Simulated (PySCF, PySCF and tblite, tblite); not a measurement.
# C₄H₆O₂: a path driven as rotation about a bond, and NMR exchange, part 2 of 2

PySCF and tblite. Atoms count from 0. Earlier steps stand in the parts before.

## Step 9: Shieldings, end: revPBE/pcSseg-1

Job settings and geometry (Å):

```
{"job": {"kind": "nmr", "xc": "revPBE", "basis": "pcSseg-1", "pop": false}, "charge": 0, "multiplicity": 1}
C     -0.696147    -0.863772     0.708944
C      0.253438     0.029813    -0.027873
C      1.692215    -0.151128     0.156022
O      2.196590    -0.985146     0.872332
C     -0.144221     1.012012    -0.867349
O     -1.400951     1.331027    -1.163515
H     -1.353208    -0.302989     1.395900
H     -1.333851    -1.452513     0.027173
H     -0.110414    -1.571673     1.312046
H      2.329231     0.560540    -0.432490
H      0.577236     1.648325    -1.391106
H     -2.003490     0.748200    -0.682097
```

The log of the run:

```text
coarse grid: 10240 points
cycle   1  E = -306.0787738087  dE =  8.221e-01  |g| = 1.000e+00  |ddm| = 3.163e+00
cycle   2  E = -304.3318220016  dE =  1.747e+00  |g| = 2.831e+00  |ddm| = 6.143e+00
cycle   3  E = -306.1836182271  dE = -1.852e+00  |g| = 6.248e-01  |ddm| = 5.852e+00
cycle   4  E = -306.2558631747  dE = -7.224e-02  |g| = 3.138e-01  |ddm| = 8.662e-01
cycle   5  E = -306.2723102406  dE = -1.645e-02  |g| = 1.496e-01  |ddm| = 3.403e-01
cycle   6  E = -306.2771448219  dE = -4.835e-03  |g| = 4.563e-02  |ddm| = 1.682e-01
cycle   7  E = -306.2777072781  dE = -5.625e-04  |g| = 1.332e-02  |ddm| = 5.041e-02
cycle   8  E = -306.2777426101  dE = -3.533e-05  |g| = 4.016e-03  |ddm| = 1.329e-02
cycle   9  E = -306.2777460591  dE = -3.449e-06  |g| = 1.429e-03  |ddm| = 5.227e-03
final grid: 99480 points
cycle  10  E = -306.3489047237  dE =  6.398e-06  |g| = 2.192e-02  |ddm| = 4.078e-02
cycle  11  E = -306.3483380495  dE =  5.667e-04  |g| = 5.796e-02  |ddm| = 6.499e-02
cycle  12  E = -306.3489883364  dE = -6.503e-04  |g| = 6.763e-03  |ddm| = 5.426e-02
cycle  13  E = -306.3489974574  dE = -9.121e-06  |g| = 1.982e-03  |ddm| = 7.542e-03
cycle  14  E = -306.3489982521  dE = -7.947e-07  |g| = 6.128e-04  |ddm| = 2.002e-03
cycle  15  E = -306.3489983371  dE = -8.504e-08  |g| = 2.370e-04  |ddm| = 8.934e-04
cycle  16  E = -306.3489983525  dE = -1.533e-08  |g| = 3.701e-05  |ddm| = 2.397e-04
cycle  17  E = -306.3489983527  dE = -2.714e-10  |g| = 1.237e-05  |ddm| = 3.747e-05
converged SCF energy = -306.3489983527

GIAO shielding tensors (ppm)
atom      isotropic    diamagn.    paramagn.     s11        s22        s33       span
  0 C      176.861     247.537     -70.676    157.520    184.008    189.055     31.534
  1 C       62.867     264.737    -201.871     -1.400     49.085    140.915    142.314
  2 C       -1.433     244.831    -246.264    -87.624      3.492     79.834    167.458
  3 O     -276.722     399.044    -675.766   -837.177   -355.159    362.168   1199.345
  4 C       13.982     251.812    -237.831    -81.479     22.043    101.381    182.860
  5 O      167.430     388.582    -221.152     87.392    135.959    278.938    191.546
  6 H       30.301      30.197       0.104     25.980     28.242     36.683     10.703
  7 H       30.305      30.201       0.104     25.984     28.283     36.648     10.665
  8 H       28.344      30.112      -1.768     23.754     27.164     34.114     10.359
  9 H       21.985      28.711      -6.725     20.076     21.159     24.721      4.645
 10 H       24.613      30.668      -6.055     23.068     23.944     26.827      3.758
 11 H       26.539      33.893      -7.355     19.580     28.077     31.960     12.380
```

Run time: 16 s. Hardware: 1 thread of Intel Xeon Platinum 8488C, shared host; peak memory 0.51 GiB.

This run: HOMO -5.55 eV, LUMO -2.02 eV; dipole 3.38 D.

## Step 10: Kinetics and line shapes

Job settings and geometry (Å):

```
{"job": {"smiles": "CC(C=O)=CO", "charge": 0, "mult": 1, "motion": "rotation", "what": "diene or enone", "atoms": [2, 1], "drives": [{"terms": [["t", [3, 2, 1, 0], 0.25], ["t", [3, 2, 1, 4], 0.25], ["t", [9, 2, 1, 0], 0.25], ["t", [9, 2, 1, 4], 0.25]], "by": 180, "n": 12}], "study": "path", "level": {"kind": "nmr", "xc": "revPBE", "basis": "pcSseg-1"}, "fields": [360, 600, 900], "first": 1, "seed": 423, "refine": {"xc": "PBE0", "basis": "def2-SVP"}, "kind": "path"}, "charge": 0, "multiplicity": 1}
C     -0.684988    -1.043480     0.400813
C      0.268924     0.048336    -0.002756
C      1.697370    -0.132454     0.204747
O      2.558651     0.668531    -0.072983
C     -0.151389     1.202754    -0.555263
O     -1.413210     1.543209    -0.819008
H     -1.384765    -0.693541     1.161323
H     -1.255809    -1.404777    -0.455949
H     -0.136120    -1.884894     0.814877
H      1.961219    -1.107924     0.660548
H      0.559903     1.968149    -0.834645
H     -2.017207     0.834354    -0.554208
```

The log of the run:

```text
stationary points (kcal/mol above the start)
  n  kind          group   xTB      DFT    lowest mode
  0  minimum      Cs       0.00     0.00      79.7
  1  saddle       C1       9.67    12.10    -202.8
  2  minimum      Cs      -0.22    -2.78     122.1

GFN2-xTB energies: T/K, barrier G, reaction G (kcal/mol), k forward, k back (1/s)
 150.00     8.90    -0.11      0.681      0.472
 200.00     8.91    -0.09   1.51e+03   1.22e+03
 250.00     8.95    -0.06   1.58e+05   1.38e+05
 298.15     8.99    -0.05    3.2e+06   2.97e+06
 350.00     9.05    -0.03   3.27e+07   3.14e+07
 400.00     9.11    -0.01   1.75e+08   1.72e+08
 500.00     9.28     0.01   1.83e+09   1.86e+09

PBE0-D3(BJ)/def2-SVP energies: T/K, barrier G, reaction G (kcal/mol), k forward, k back (1/s)
 150.00    11.33    -2.44   0.000197   5.47e-08
 200.00    11.34    -2.42       3.36    0.00766
 250.00    11.37    -2.40   1.19e+03       9.54
 298.15    11.42    -2.38   5.31e+04        961
 350.00    11.48    -2.36   9.96e+05   3.35e+04
 400.00    11.54    -2.34   8.23e+06   4.31e+05
 500.00    11.71    -2.32   1.59e+08   1.54e+07

revPBE/pcSseg-1 + D3(BJ) energies: T/K, barrier G, reaction G (kcal/mol), k forward, k back (1/s)
 150.00    11.33    -2.67   0.000193   2.45e-08
 200.00    11.35    -2.65       3.31    0.00419
 250.00    11.38    -2.63   1.17e+03       5.89
 298.15    11.42    -2.61   5.26e+04        641
 350.00    11.48    -2.59   9.87e+05   2.37e+04
 400.00    11.55    -2.58   8.16e+06   3.19e+05
 500.00    11.71    -2.55   1.58e+08   1.21e+07
```

Barriers by level (kcal/mol; entropies in cal/(mol K)). Zero-point and thermal terms come from xTB in every row. ΔG‡ leaves symmetry out; the rate counts equivalent paths (a factor of 2); effective ΔG‡, where given, is the barrier that would give that rate by Eyring's equation alone:

| level | ΔE‡ | with zero-point | ΔH‡ | ΔS‡ | ΔG‡ (298 K) | ΔE of reaction | k at 298 K (1/s) | effective ΔG‡ |
| --- | --- | --- | --- | --- | --- | --- | --- | --- |
| GFN2-xTB | 9.67 | 8.92 | 8.75 | -0.8 | 8.99 | -0.22 | 3.2e+06 | 8.58 |
| PBE0-D3(BJ)/def2-SVP | 12.09 | 11.35 | 11.18 | -0.8 | 11.42 | -2.55 | 5.3e+04 | 11.01 |
| revPBE/pcSseg-1 + D3(BJ) | 12.10 | 11.36 | 11.18 | -0.8 | 11.42 | -2.78 | 5.3e+04 | 11.01 |

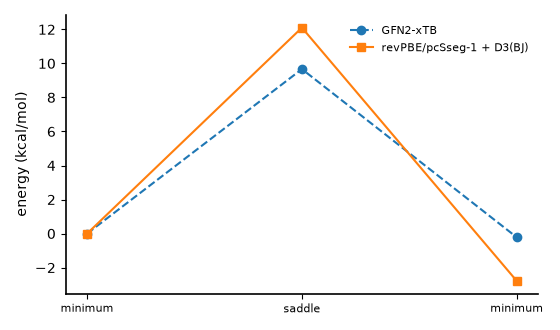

The xTB stationary points, at both levels.

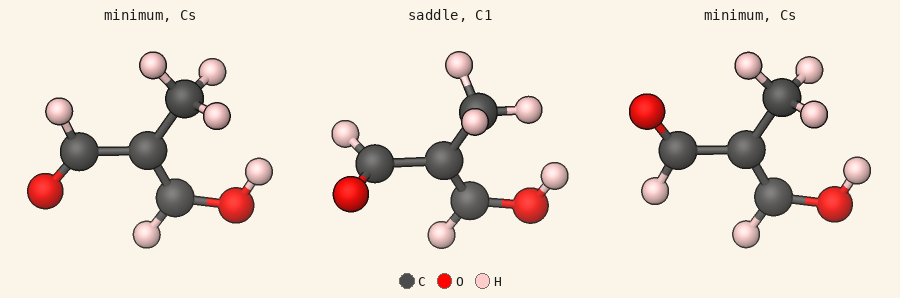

The stationary points in order.

Sites that the driver pairs across this motion, and where their lines would merge (no couplings; faster rotations, inversion at nitrogen or exchange between molecules can average them sooner):

```
nucleus        sites: shielding (ppm)  proton frequency (MHz)  spread (Hz)  coalescence (K)  lines at 298 K
    17O  O3: -259.5; O3 (end): -276.7                     900         2108        not given               –
    13C      C4: 22.3; C4 (end): 14.0                     900         1893        not given               –
    13C      C1: 70.8; C1 (end): 62.9                     900         1791        not given               –
    13C    C0: 171.7; C0 (end): 176.9                     900         1179        not given               –
    17O    O5: 175.3; O5 (end): 167.4                     900          960        not given               –
     1H  H10: 23.85; H10 (end): 24.61                     900          689        not given               –
    13C      C2: -4.2; C2 (end): -1.4                     900          624        not given               –
     1H  H11: 26.68; H11 (end): 26.54                     900          125        not given               –
```

A dash: the driver gave no coalescence for this row (it judged the minor form too scarce).

Rows that set an atom against itself at the end compare its shielding in the two forms.

Lines of quadrupolar nuclei are broad, so their coalescence could hardly be seen.

## Step 11: What came out

What follows sums up all 2 parts.

| quantity | value |
| --- | --- |
| barrier (revPBE/pcSseg-1 + D3(BJ)) | ΔE‡ 12.1, ΔG‡(298 K) 11.4 kcal/mol |
| barrier (GFN2-xTB) | ΔE‡ 9.7 kcal/mol |
| rate at 298 K | 5.3e+04 s⁻¹ |
| end of the path | -2.8 kcal/mol from the start |

In words: The barrier is 12.1 kcal/mol at the DFT level (xTB: 9.7); with thermal terms and the count of paths the DFT value gives a rate of 5.3e+04 s⁻¹ at 298 K. An error of 1.4 kcal/mol changes that rate tenfold.
